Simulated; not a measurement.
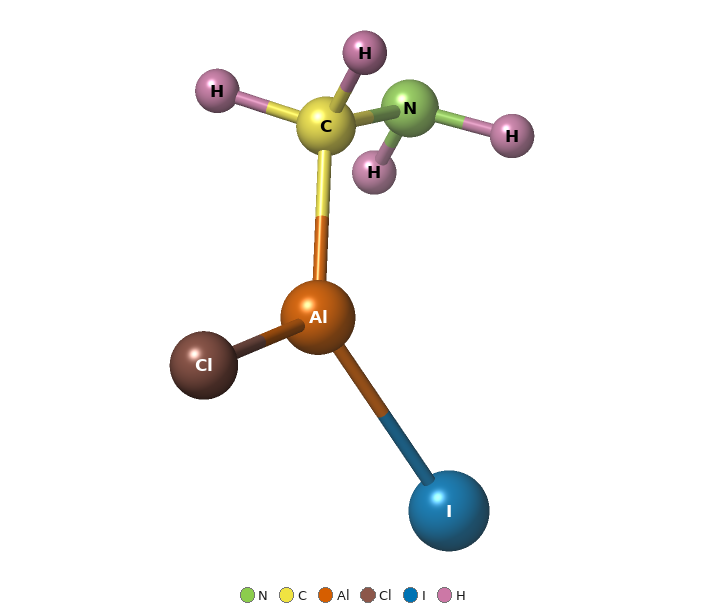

A ball-and-stick model of a molecule.

Identify the structure.

The molecule is CH4AlClIN. Its SMILES string is `N[CH2][Al]([Cl])[I]`. Among its groups: primary amine. This geometry has Cs symmetry. Coordination: 1 N trigonal pyramidal; 1 C tetrahedral; 1 Al trigonal planar.

More results for the same structure follow; atom numbers are the same in all pictures, views and colours differ. The geometry was computed by an optimisation with PBE0-D4/def2-TZVP.

**Shape**

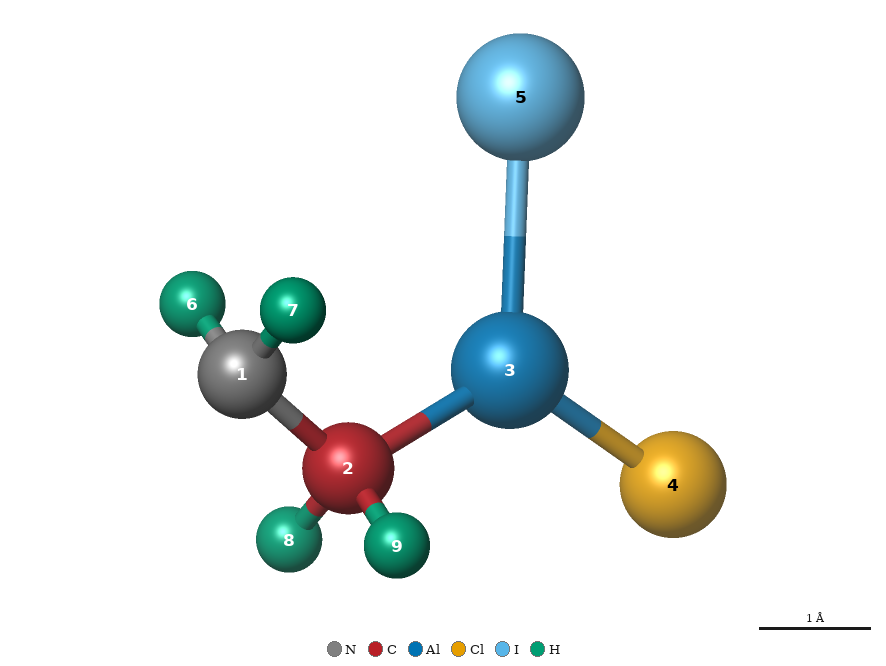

Numbered structure.

List the bonds and their lengths.

```json
{"bond": "N1–C2", "length (Å)": "1.461"}
{"bond": "N1–H6", "length (Å)": "1.012"}
{"bond": "N1–H7", "length (Å)": "1.012"}
{"bond": "C2–Al3", "length (Å)": "1.972"}
{"bond": "C2–H8", "length (Å)": "1.096"}
{"bond": "C2–H9", "length (Å)": "1.096"}
{"bond": "Al3–Cl4", "length (Å)": "2.096"}
{"bond": "Al3–I5", "length (Å)": "2.474"}
```

**Vibrations**

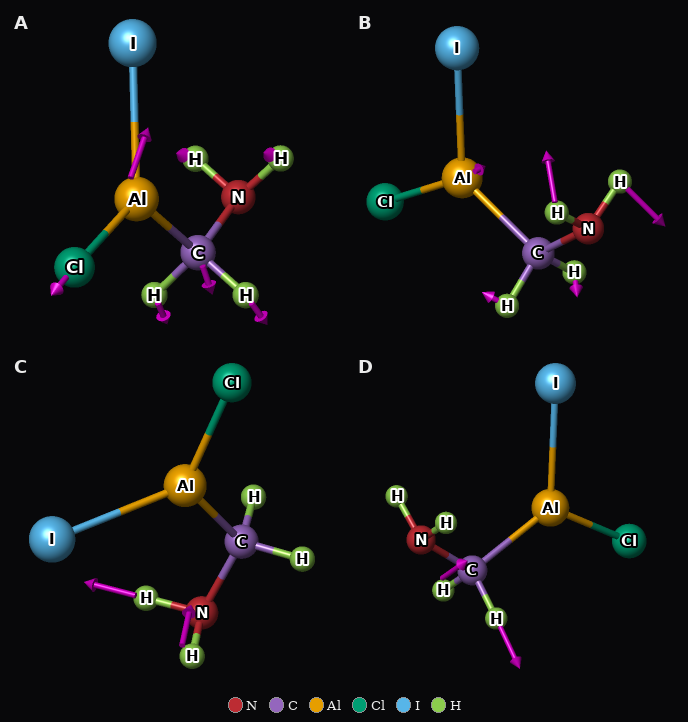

4 normal modes of one molecule or complex, as arrows. Harmonic vibrations computed with RKS PBE0-D4/def2-TZVP, core potentials on I at a stationary point of the same level.

Match the panels to the wavenumbers 123 cm⁻¹, 547 cm⁻¹, 3075 cm⁻¹, 3608 cm⁻¹.

Answer. A: 547 cm⁻¹
B: 123 cm⁻¹, a torsion or out-of-plane motion in which bond lengths and bond angles hardly change
C: 3608 cm⁻¹, out-of-phase stretching of 2 N–H bonds
D: 3075 cm⁻¹, out-of-phase stretching of 2 C–H bonds

**Electronic properties**

Level of theory: RKS CAM-B3LYP-D4/def2-TZVPP, core potentials on I.

Estimate the dispersion correction.

Answer. −21.4 kJ/mol.

What is the HOMO energy (Kohn–Sham orbital)?

Answer. −7.98 eV.

What is the HOMO–LUMO gap?

Answer. 7.62 eV.

**Charges**

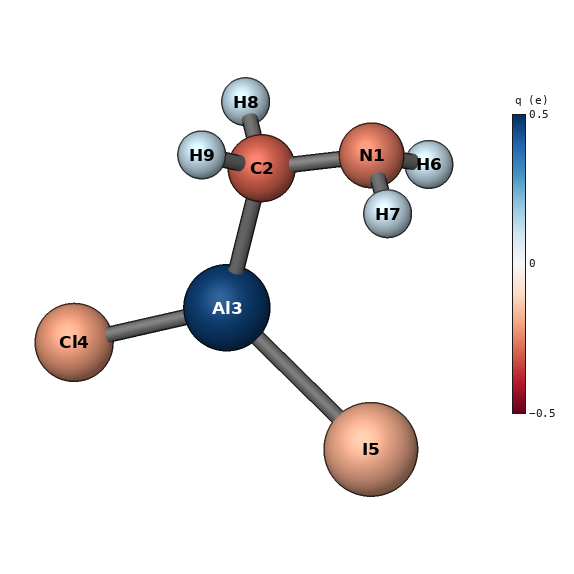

Atoms are coloured by their Mulliken charges. Level of theory: RKS ωB97M-V/def2-TZVPP, core potentials on I.

List the Mulliken charges.

```
atom  value (e)
  N1      −0.26
  C2      −0.29
 Al3       0.47
 Cl4      −0.21
  I5      −0.18
  H6       0.12
  H7       0.12
  H8       0.12
  H9       0.12
```

Mulliken values depend strongly on the basis set and can even reverse the polarity of a bond.

Wall-clock times with 9 atoms in the input: CAM-B3LYP-D4/def2-TZVPP single point, 2.6 s; wB97M-V/def2-TZVPP single point, 7.5 s; PBE0-D4/def2-TZVP relaxation, 28 s; PBE0-D4/def2-TZVP vibrational analysis, 1.8 min. They ran on 4 threads (processor not recorded). Launch command: `dft run in.yaml --threads 4 --pin off --events-out ev --progress --plain --max-ram 10444MiB`. Each time covers all that its run computed. The program was a development build.
